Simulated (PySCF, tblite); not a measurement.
# C₇H₈Br radical: geometry, infrared bands and EPR parameters

What infrared bands and EPR parameters should C₇H₈Br radical (`CC/C(=C\Br)C1=[C]C1`) show?

The runs use tblite 0.8.0 and PySCF 2.14.0, with density-fitted response routines of our own; the level of theory stands in each step. All values are computed, except where a source is named. Atoms count from 0, in the outputs and in this text.

## (1) The molecule as given

16 atoms, charge 0, multiplicity 2; geometry from: force field or distance geometry start.

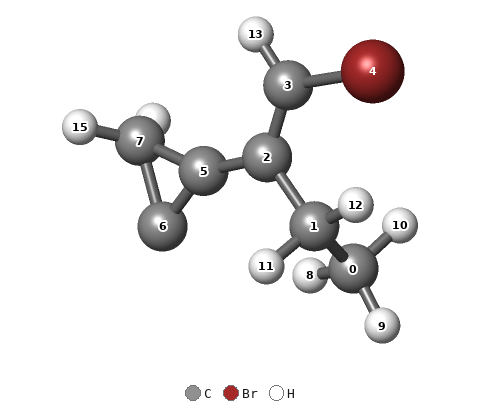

As it starts; carbon grey, bromine red, hydrogen white, atoms numbered; sticks join atoms by distance.

## (2) Optimising the geometry with GFN2-xTB

Job settings and geometry (Å):

```
{"job": {"kind": "relax", "xc": "GFN2-xTB", "basis": "xTB"}, "charge": 0, "multiplicity": 2}
C     -1.594300    -1.220100    -0.080600
C     -1.157200    -0.030200    -0.905100
C      0.003900     0.588500    -0.146500
C     -0.179300     1.854000     0.210600
Br    -1.797200     2.774800    -0.177000
C      1.215700    -0.162800     0.135800
C      1.843500    -1.342700    -0.005000
C      2.575100    -0.259800     0.719300
H     -0.713600    -1.790800     0.270100
H     -2.349000    -1.830500    -0.631700
H     -2.048000    -0.789000     0.857300
H     -0.679100    -0.410400    -1.844400
H     -1.940100     0.706900    -1.099600
H      0.631200     2.330100     0.755800
H      2.736700    -0.513600     1.777000
H      3.444000     0.104400     0.152600
```

Run with:

```
$ OMP_NUM_THREADS=1 python probes_run.py task.json out
```

The driver reads the jobs from task.json and runs them one after another.

Log:

```text
step      E/eV     max force
  0    -623.40310    2.940
  1    -623.78264    1.263
  2    -623.95829    0.933
  3    -624.04992    0.999
  4    -624.10647    0.864
  5    -624.15208    0.668
  6    -624.18488    0.355
  7    -624.20027    0.286
  8    -624.21164    0.250
  9    -624.22125    0.321
 10    -624.23225    0.282
 11    -624.24071    0.264
 12    -624.24682    0.252
 13    -624.25235    0.220
 14    -624.25849    0.222
 15    -624.26424    0.213
 16    -624.26842    0.137
 17    -624.27112    0.107
 18    -624.27340    0.127
 19    -624.27584    0.129
 20    -624.27850    0.121
 21    -624.28138    0.152
 22    -624.28446    0.145
 23    -624.28786    0.147
 24    -624.29146    0.145
 25    -624.29485    0.144
 26    -624.29787    0.128
 27    -624.30075    0.121
 28    -624.30371    0.125
 29    -624.30659    0.138
 30    -624.30890    0.128
 31    -624.31045    0.101
 32    -624.31142    0.071
 33    -624.31200    0.046
 34    -624.31230    0.041
 35    -624.31247    0.033
 36    -624.31262    0.029
 37    -624.31276    0.030
 38    -624.31289    0.022
 39    -624.31297    0.024
 40    -624.31304    0.018
 41    -624.31312    0.022
 42    -624.31322    0.028
 43    -624.31331    0.028
 44    -624.31339    0.023
 45    -624.31347    0.021
 46    -624.31354    0.023
 47    -624.31361    0.018
 48    -624.31366    0.014
 49    -624.31370    0.014
 50    -624.31375    0.019
 51    -624.31383    0.024
 52    -624.31393    0.027
 53    -624.31404    0.028
 54    -624.31416    0.028
 55    -624.31429    0.029
 56    -624.31444    0.027
 57    -624.31460    0.031
 58    -624.31473    0.031
 59    -624.31482    0.021
 60    -624.31488    0.015
 61    -624.31491    0.019
 62    -624.31494    0.013
 63    -624.31496    0.011
 64    -624.31498    0.010
 65    -624.31500    0.013
 66    -624.31503    0.017
 67    -624.31507    0.016
 68    -624.31513    0.020
 69    -624.31520    0.021
 70    -624.31527    0.024
 71    -624.31534    0.024
 72    -624.31542    0.029
 73    -624.31553    0.034
 74    -624.31566    0.035
 75    -624.31582    0.034
 76    -624.31600    0.039
 77    -624.31620    0.031
 78    -624.31638    0.025
 79    -624.31652    0.026
 80    -624.31663    0.023
 81    -624.31673    0.021
 82    -624.31681    0.019
 83    -624.31688    0.021
 84    -624.31695    0.022
 85    -624.31702    0.022
 86    -624.31711    0.035
 87    -624.31726    0.033
 88    -624.31755    0.032
 89    -624.31792    0.040
 90    -624.31826    0.040
 91    -624.31856    0.042
 92    -624.31884    0.050
 93    -624.31911    0.048
 94    -624.31933    0.052
 95    -624.31971    0.042
 96    -624.32015    0.026
 97    -624.32030    0.025
 98    -624.32039    0.026
 99    -624.32047    0.025
100    -624.32060    0.020
101    -624.32065    0.016
102    -624.32069    0.022
103    -624.32072    0.014
104    -624.32075    0.015
105    -624.32080    0.013
106    -624.32083    0.013
107    -624.32085    0.012
108    -624.32087    0.010
109    -624.32092    0.015
110    -624.32097    0.018
111    -624.32101    0.013
112    -624.32103    0.011
113    -624.32105    0.014
114    -624.32107    0.016
115    -624.32109    0.013
116    -624.32109    0.008
```

Along the way: (not every step is listed)

```tsv
step	energy from step 0 (eV)	largest force (eV/Å)
0	0.0000	2.9397
1	-0.3795	1.2625
2	-0.5552	0.9328
3	-0.6468	0.9992
4	-0.7034	0.8637
5	-0.7490	0.6682
6	-0.7818	0.3550
7	-0.7972	0.2861
8	-0.8085	0.2496
18	-0.8703	0.1267
28	-0.9006	0.1254
38	-0.9098	0.0220
48	-0.9106	0.0144
58	-0.9116	0.0307
68	-0.9120	0.0197
78	-0.9133	0.0251
88	-0.9144	0.0321
98	-0.9173	0.0256
108	-0.9178	0.0103
111	-0.9179	0.0126
112	-0.9179	0.0112
113	-0.9180	0.0136
114	-0.9180	0.0163
115	-0.9180	0.0135
116	-0.9180	0.0081
```

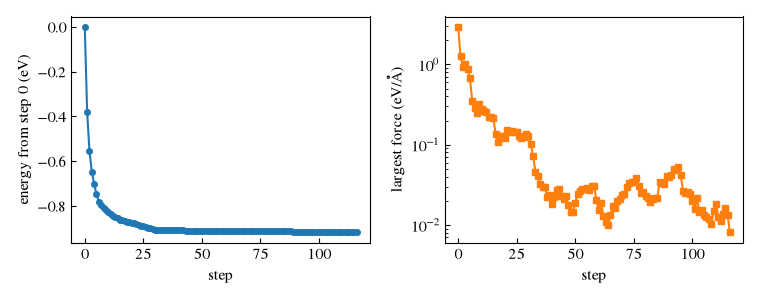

Energy and largest force along the relaxation.

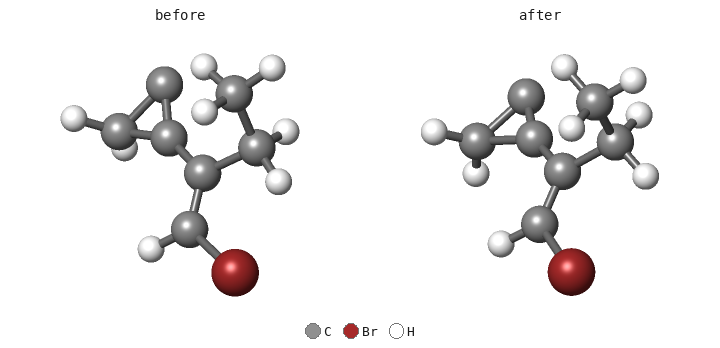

The geometry before (left) and after (right).

Distances of close pairs at the start and the end, largest changes first:

```tsv
bond	before (Å)	after (Å)	change (Å)
C5–C7	1.483	1.584	+0.101
C5–C6	1.344	1.297	-0.047
C0–H10	1.128	1.088	-0.040
C2–C5	1.453	1.414	-0.039
C1–H11	1.120	1.091	-0.029
C0–H9	1.116	1.087	-0.029
C0–H8	1.106	1.088	-0.019
C0–C1	1.512	1.529	+0.017
```

The end geometry stands in the next job.

## (3) Vibrational analysis with GFN2-xTB

Job settings and geometry (Å):

```
{"job": {"kind": "ir", "xc": "GFN2-xTB", "basis": "xTB"}, "charge": 0, "multiplicity": 2}
C     -1.851245    -1.122119    -0.034421
C     -1.034127    -0.240861    -0.979655
C      0.060192     0.463253    -0.225738
C     -0.068243     1.665517     0.350523
Br    -1.649800     2.695710     0.282186
C      1.284335    -0.230683    -0.086785
C      2.171878    -1.157274    -0.275217
C      2.682833    -0.123518     0.648669
H     -1.211814    -1.862613     0.441009
H     -2.630783    -1.639319    -0.587616
H     -2.320542    -0.518361     0.739296
H     -0.586016    -0.859492    -1.758730
H     -1.688105     0.496234    -1.449014
H      0.723284     2.140184     0.908270
H      2.702430    -0.298834     1.717655
H      3.408124     0.601119     0.298159
```

Log:

```text
mode    cm-1     km/mol
  1      38.1      1.15
  2      40.4      4.08
  3     100.5      2.93
  4     114.1      3.43
  5     185.1      0.12
  6     220.9      1.14
  7     234.7      0.72
  8     331.2      0.91
  9     341.2      2.30
 10     422.9      4.07
 11     582.9      9.46
 12     628.0     18.31
 13     679.6      2.90
 14     709.1      6.00
 15     743.8     14.20
 16     830.3      8.37
 17     863.5      2.66
 18     964.5     34.94
 19    1006.1      3.13
 20    1024.1      6.78
 21    1073.1      1.71
 22    1085.5      4.87
 23    1132.3      2.51
 24    1173.5     17.76
 25    1233.7     16.75
 26    1274.1     11.07
 27    1312.8      7.07
 28    1409.6      4.82
 29    1446.1      6.73
 30    1470.8      7.09
 31    1496.2      1.83
 32    1498.3      2.74
 33    1598.7     25.48
 34    1858.2     14.53
 35    2986.0     23.96
 36    2995.5     11.57
 37    3023.9     34.58
 38    3026.8     38.30
 39    3037.2     37.73
 40    3039.0     23.78
 41    3045.6     21.94
 42    3083.7     13.01
```

Which atoms move in the most intense modes:

```tsv
cm⁻¹	km/mol	atoms
964	34.9	H14 38 %, H15 38 %, C7 21 %
1599	25.5	C2 58 %, C3 38 %
2986	24.0	H12 84 %
3024	34.6	H15 55 %, H14 35 %
3027	38.3	H14 58 %, H15 38 %
3037	37.7	H10 65 %, H8 24 %
3039	23.8	H8 64 %, H10 23 %
3046	21.9	H9 87 %
```

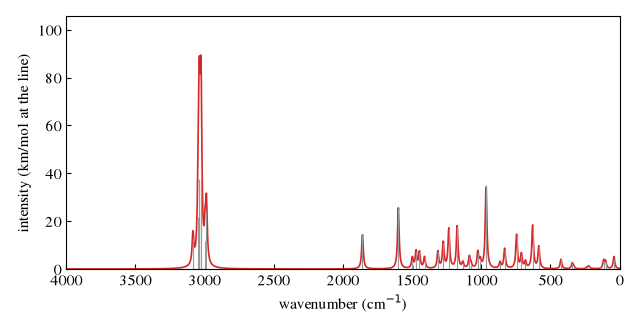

The infrared spectrum from these modes, unscaled. Lines are broadened to a width of 14 cm⁻¹ (Lorentzian).

## (4) g tensor and hyperfine couplings: B3LYP/def2-TZVP-core+pcH-1

Settings changed since step 3:

```diff
@@ -1,2 +1,2 @@
-{"job": {"kind": "ir", "xc": "GFN2-xTB", "basis": "xTB"}, "charge": 0, "multiplicity": 2}
+{"job": {"kind": "epr", "basis": "pcH-1"}, "charge": 0, "multiplicity": 2}
 C     -1.851245    -1.122119    -0.034421
```

Method: UKS B3LYP, def2-TZVP-core on Br, pcH-1 on C H, non-relativistic, mean-field spin-orbit, GIAO.

Log:

```text
UKS, coarse grid
  cycle   1  E = -2845.52503814  |g| = 1.59e+00
  cycle   2  E = -2845.49848350  |g| = 6.53e-01
  cycle   3  E = -2845.48241622  |g| = 5.04e-01
  cycle   4  E = -2845.57796991  |g| = 2.11e-01
  cycle   5  E = -2845.59997527  |g| = 3.64e-02
  cycle   6  E = -2845.60053702  |g| = 1.96e-02
  cycle   7  E = -2845.60073488  |g| = 6.74e-03
  cycle   8  E = -2845.60076575  |g| = 2.46e-03
  cycle   9  E = -2845.60077913  |g| = 1.56e-03
  cycle  10  E = -2845.60078874  |g| = 9.21e-04
UKS, final grid
  cycle   1  E = -2845.60078142  |g| = 8.01e-04
  cycle   2  E = -2845.60078213  |g| = 1.09e-03
  cycle   3  E = -2845.60078287  |g| = 3.35e-04
  cycle   4  E = -2845.60078331  |g| = 3.47e-04
  cycle   5  E = -2845.60078370  |g| = 1.30e-04
  cycle   6  E = -2845.60078372  |g| = 6.01e-05
  cycle   7  E = -2845.60078372  |g| = 3.90e-05
  cycle   8  E = -2845.60078373  |g| = 1.32e-05
E = -2845.60078373 Eh   <S^2> = 0.7598 (exact 0.7500)
g shifts (ppm)      1          2          3
  rmc          -159       -159       -159
  gc              4         -5         25
  oz_so       -1615        998       3078
  total       -1769        834       2945
hyperfine (MHz)  atom isotope    a_iso     a_fc   dipolar eigenvalues
    0   13C       0.85       0.85     -0.36     -0.24      0.59
    1   13C       5.77       5.76     -1.48     -1.14      2.61
    2   13C       0.12       0.10     -2.37      0.64      1.73
    3   13C      11.98      12.11     -7.22      2.77      4.45
    4  79Br       0.52      -0.29    -11.09      1.38      9.71
    5   13C       7.64       7.68    -27.57     -7.14     34.72
    6   13C     470.82     470.76    -57.98    -36.28     94.25
    7   13C      27.64      27.64    -29.51    -27.19     56.70
    8    1H       0.33       0.33     -1.51     -1.24      2.75
    9    1H       1.47       1.47     -0.65     -0.62      1.26
   10    1H      -0.11      -0.11     -0.82     -0.66      1.48
   11    1H      -0.09      -0.09     -2.56     -1.20      3.76
   12    1H       4.15       4.16     -1.30     -0.80      2.10
   13    1H       2.41       2.44     -3.17     -2.27      5.44
   14    1H     -13.37     -13.38    -13.80     -3.75     17.54
   15    1H     -16.07     -16.08    -13.72     -3.55     17.28
```

It took 3.9 min on 1 thread of Arm Neoverse V2, shared host; peak memory 1.4 GiB.

Principal g values 2.00055, 2.00315, 2.00526; g(iso) = 2.00299, against 2.00232 for a free electron.

Mean a(iso) over the nuclei that a row names, and the largest dipolar term of the row (other rows stand at the frozen geometry):

```tsv
nuclei	isotope	a(iso) (MHz)	a(iso) (G, at g = 2.0023)	largest dipolar term (MHz)
C6	13C	470.8	168.0	94.3
C7	13C	27.6	9.9	56.7
H14, H15	1H	-14.7	-5.3	17.5
C3	13C	12.0	4.3	-7.2
C5	13C	7.6	2.7	34.7
C1	13C	5.8	2.1	2.6
H13	1H	2.4	0.9	5.4
H11, H12	1H	2.0	0.7	3.8
C0	13C	0.9	0.3	0.6
H8, H9, H10	1H	0.6	0.2	2.8
Br4	79Br	0.5	0.2	-11.1
C2	13C	0.1	0.0	-2.4
```

Mulliken spin populations:

C0 0.00; C1 0.01; C2 0.02; C3 -0.04; Br4 0.00; C5 0.02; C6 0.71; C7 0.30; H8 0.00; H9 0.00; H10 0.00; H11 0.00; H12 0.00; H13 0.00; H14 -0.01; H15 -0.01

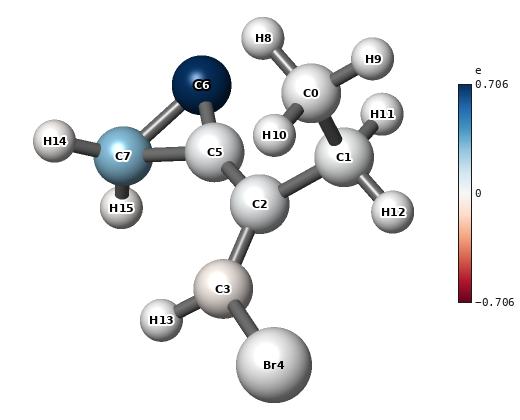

Mulliken spin populations, as colours on the atoms.

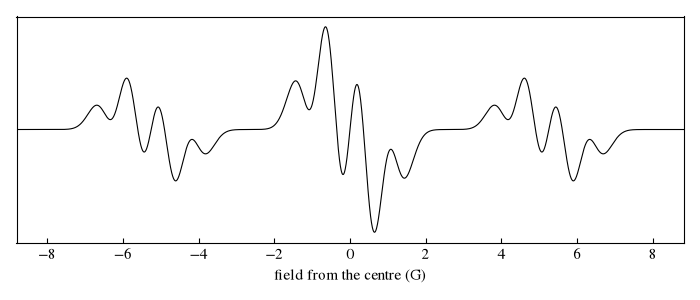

First-order isotropic spectrum (first derivative, main isotopes with spin only, couplings over 0.8 MHz, Gaussian width 0.3 G; couplings of the frozen geometry, rotation of groups not averaged beyond the rows shown).

Orbitals, density, ELF and potential are computed afterwards from the orbital file.

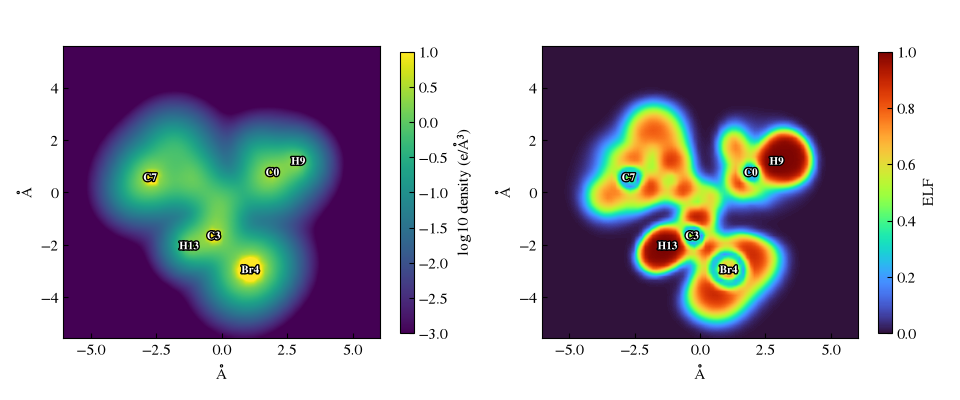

Density (left) and ELF (right) in a plane through or near 6 of the atoms.

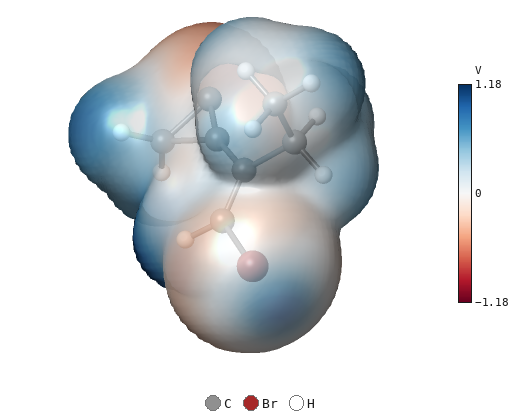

The potential that a unit positive charge feels on the 0.002 e/bohr³ surface, from -0.64 V near C6 to 1.18 V near H13.

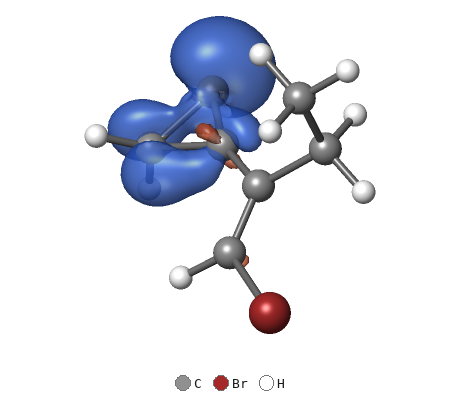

Spin density at ±0.04 e/Å³ (alpha excess blue, beta excess red).

## (5) Outcome

| quantity | value |
| --- | --- |
| strongest single infrared mode (GFN2-xTB) | 3027 cm⁻¹, 38 km/mol |
| zero-point energy (GFN2-xTB) | 76.3 kcal/mol |
| g(iso) (B3LYP) | 2.00299 |
| ⟨S²⟩ | 0.760 (exact 0.75) |
| largest a(iso) (averaged by class) | 13C on C6, 470.8 MHz |
| potential on the surface of density 0.002 e/bohr³, 1st and 99th percentile | -0.64 V and 1.18 V |

In words: The optimisation took 116 steps and gained 0.918 eV; among the close pairs (by a distance rule), C5–C7 changed most, from 1.483 to 1.584 Å. All 42 modes are real, so the xTB geometry is a minimum. Unscaled tight-binding wavenumbers are off by several per cent, some by more. Its intensities can rank the bands wrongly. The largest share of the spin, 0.71 e, sits on C6. The isotropic g lies 0.7 ppt above the free-electron value. The hyperfine terms hold no scalar relativity, which the heavier nuclei need. These values are for one conformer; the search (at its own cheap level) found 2 more, at 0.01, 0.55 kcal/mol (those within 0.05 may be mirror or relabelled copies), and measured spectra average over such forms.
